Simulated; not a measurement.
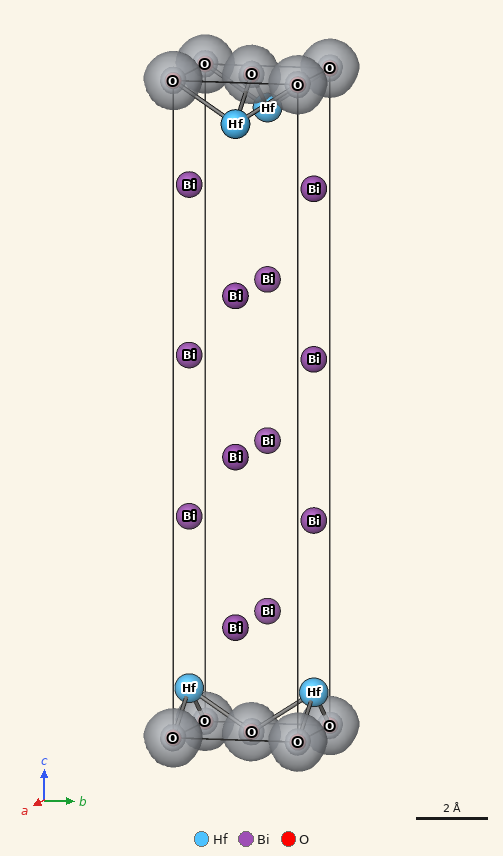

The picture shows: HfBi$_{3}$O. Isosurface of the ELF at 0.7 (grey), seen slightly off an axis. Only the valence region is drawn (cores and ρ < 0.01 e/Å³ removed). Sticks mark near contacts.

Space group P4/nmm; a generated structure, not necessarily the stable one; changed on purpose from its base cell (volume × 0.94, shape and atoms relaxed); computed pressure about 2 GPa in this cell.

Level of theory: DFT PBE, scalar-relativistic, plane waves, PAW.

**Where are the electrons localised?**

At this value the surface marks out two regions wrapped around O (the valence shell of each), counted in one cell of 10 atoms. Any copies at cell faces, edges or corners count once.

Values along some short contacts:
Hf–O (2.16 Å): the ELF peaks at about 0.85 in the valence shell of O, 0.6 Å from its nucleus, and drops to about 0.15 between the two atoms (no localised pair shows between them). Bi–Bi (3.24 Å): the ELF is about 0.40 at the midpoint.

Time and hardware: the PBE fixed-volume relaxation behind this (10 atoms in its input) took 5.3 min (wall time) on one thread of Arm Neoverse V2, with a peak memory of 0.79 GiB. The host was shared with other jobs. The program was a development build.
